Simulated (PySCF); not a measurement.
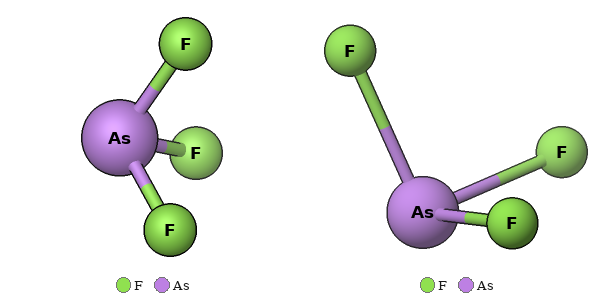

Two views of one molecule.

The computed structure is the end point of a PBE0-D3(BJ)/def2-SVP optimisation. No frequency run is at hand to confirm it as a minimum.

Description:

The molecule is AsF3. As SMILES it reads `F[As](F)F`. This geometry has C3v symmetry. Coordination: 1 As trigonal pyramidal.

Time and hardware: the PBE0-D3(BJ)/def2-SVP geometry optimisation behind this (4 atoms in its input) took 8.4 s of wall time on one thread (processor not recorded).
